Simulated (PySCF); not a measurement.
**C₄H₁₁NSi: density, localisation and related maps**

| atom | x (Å) | y (Å) | z (Å) |
| --- | --- | --- | --- |
| C | -1.2191 | -1.2591 | -0.6565 |
| C | -0.8799 | -0.2262 | 0.4087 |
| C | -0.9425 | 1.2294 | -0.1096 |
| C | 0.5461 | 1.6279 | -0.0217 |
| Si | 0.9700 | -0.0178 | 0.8657 |
| N | 2.0017 | -1.2217 | 0.1945 |
| H | -2.2665 | -1.1821 | -0.9505 |
| H | -0.6083 | -1.1111 | -1.5453 |
| H | -1.0423 | -2.2656 | -0.2830 |
| H | -1.5511 | -0.3791 | 1.2556 |
| H | -1.5609 | 1.8570 | 0.5309 |
| H | -1.3387 | 1.2903 | -1.1232 |
| H | 0.9951 | 1.7557 | -1.0059 |
| H | 0.7102 | 2.5551 | 0.5227 |
| H | 1.3517 | 0.0822 | 2.2729 |
| H | 2.9893 | -1.1805 | 0.3810 |
| H | 1.8382 | -1.5424 | -0.7460 |

Geometry: GFN2-xTB.

Theory: CAM-B3LYP/def2-SVPD, SCF density, gas phase in PySCF.

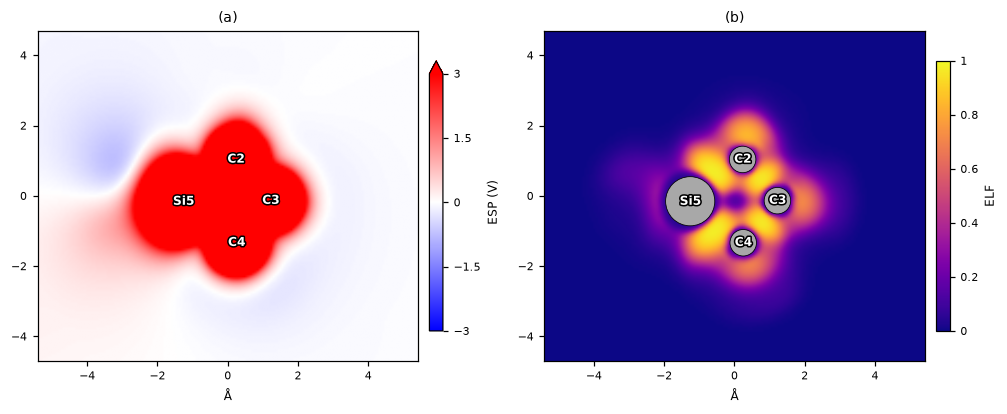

Figure 1. (a) molecular electrostatic potential; (b) electron localisation function on the plane of atoms C3, C4 and Si5. Grey discs cover the atomic cores in the ELF map.

### What does the map show?

The plane passes through C and Si nuclei.
C–C (1.55 Å): the ELF peaks at about 0.95 between the atoms, as expected for a shared electron pair.
C–Si (1.92 Å): the ELF peaks at about 0.95 between the atoms, as expected for a covalent bond.
In this plane, outside the dense part of the molecule, the potential is most negative (−0.8 V) near N6, which lies off the plane.

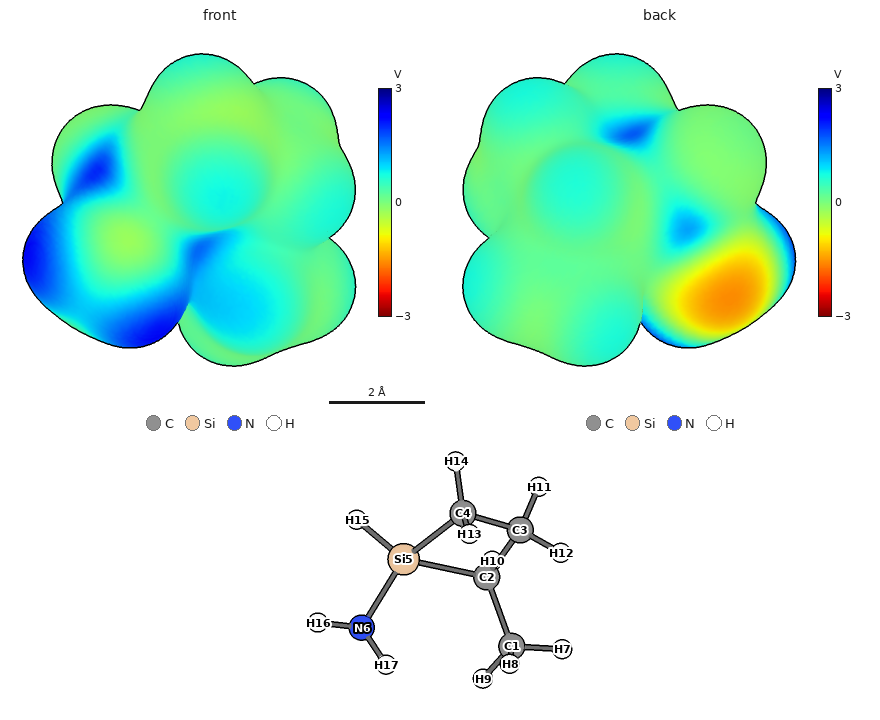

Figure 2. The molecular electrostatic potential painted on the density surface at 0.004 e/bohr³, seen from the front and from behind; red is negative and blue positive. The bare structure is drawn below in the same view.

### Where is the surface potential most negative and most positive?

The most negative region (about −1.5 V, or −35 kcal/mol for a unit charge) lies over N6, the most positive (about +2.2 V, or +51 kcal/mol for a unit charge) over H16 and H17. N6 is a likely acceptor of a hydrogen bond.

Run time: the TDDFT CAM-B3LYP/def2-SVPD run behind this (17 atoms in its input) took 1.9 min (wall time) on one thread of Intel Xeon at 2.5 GHz, with a peak memory of 0.97 GiB. The host was shared, so the time is rough.
